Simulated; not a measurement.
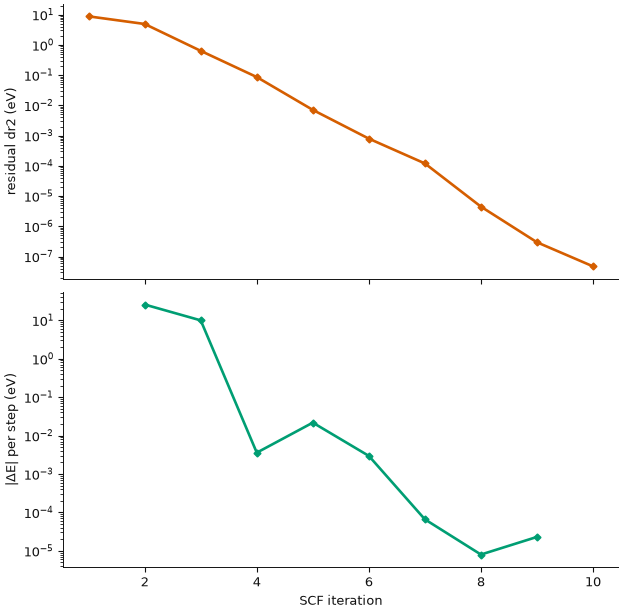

The plot shows the SCF iterations of a calculation: density residual dr2, step-to-step change of the Harris–Foulkes energy. Energy differences below 3 × 10⁻⁶ eV aren't drawn.

Cd$_{3}$HgO$_{4}$ (8 atoms in the cell), run with an electronic-structure code.

```
crystal:
  lattice:
    - [3.3891659949, 0.0, 0.0]
    - [0.0, 3.3891659949, 0.0]
    - [0.0, 0.0, 9.6896145315]
  atoms:
    - { symbol: Cd, position: [0.5, 0.5, 0.2536119126] }
    - { symbol: Cd, position: [0.0, 0.0, 0.5] }
    - { symbol: Cd, position: [0.5, 0.5, 0.7463880874] }
    - { symbol: Hg, position: [0.0, 0.0, 0.0] }
    - { symbol: O, position: [0.0, 0.0, 0.2563398285] }
    - { symbol: O, position: [0.5, 0.5, 0.5] }
    - { symbol: O, position: [0.0, 0.0, 0.7436601715] }
    - { symbol: O, position: [0.5, 0.5, 0.0] }
basis:
  ecutwfc: 420
kpoints:
  mp_grid: { grid: [12, 12, 4] }
hamiltonian:
  xc: pbe
  hubbard: { sites: [{ species: O, l: p, u_eff: 40.0 }] }
scf:
  occupations: { method: gaussian, width: 0.1 }
  max_iter: 100
output:
  forces: true
  eigenvalues: true
  stress: true
```

Command:
```bash
dft run input.yaml --threads 1 --pin off --max-ram 2560MiB --backend cpu --events-out ev --progress --plain --runs-dir out
```

### Did the calculation converge?

The run converged; it took 10 iterations. The residual falls at every step.

### Is anything amiss with this input?

The input holds a fault (an enormous or negative U). The SCF closed all the same, which doesn't make the results meaningful for the real system.

Time and hardware: the run behind this (8 atoms in its input) took 20 s of wall time on one thread of Intel Xeon 6975P-C (Granite Rapids), with a peak memory of 0.95 GiB. The host was shared with other jobs. The program was a development build.
